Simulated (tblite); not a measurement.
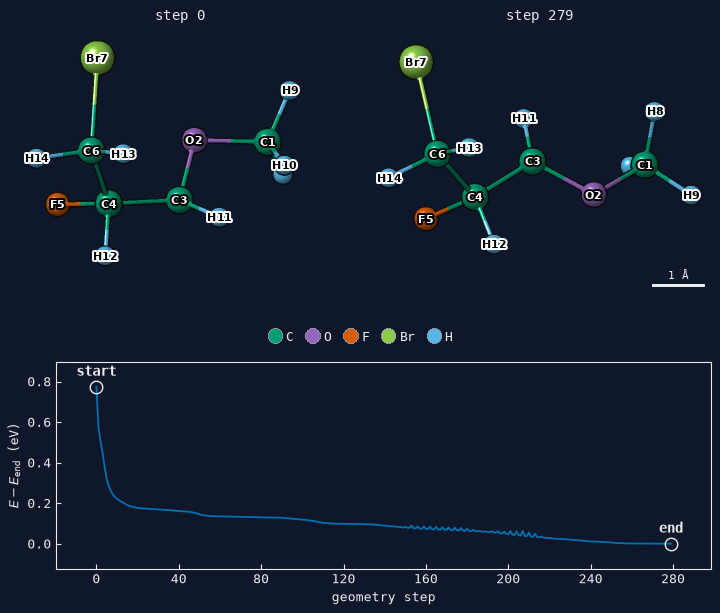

First and last geometry of a relaxation of C4H7BrFO (multiplicity 2), with the history of the run. The picture is a ball-and-stick view, seen at a tilt.

These are results of GFN2-xTB geometry optimisation, gas phase in tblite 0.8.0, not measurements. 

### Read the history and describe the run.

It converged. H11 moves most after the best rigid fit: 2.54 Å. By element the largest moves are H 2.54 Å, O 1.50 Å, Br 0.84 Å, C 0.77 Å, F 0.37 Å. Some distances before and after: C4–H12 1.144 → 1.098 Å, C6–H13 1.134 → 1.088 Å, C1–H10 1.133 → 1.095 Å, C4–C6 1.496 → 1.527 Å. Among the angles between lasting bonds that change: C1–O2–C3 102.9° → 116.0°, C4–C3–H11 113.9° → 121.4°, O2–C1–H10 103.7° → 110.9°. Among other motions, groups turn about C1–O2 by about 30°. After 279 geometry steps the energy has fallen by 0.774 eV.

Time and hardware: the GFN2-xTB geometry optimisation behind this (14 atoms in its input) took 1.7 s of wall time on one thread of Arm Neoverse V1, with a peak memory of 0.18 GiB. The host was shared with other jobs, which can slow a run.
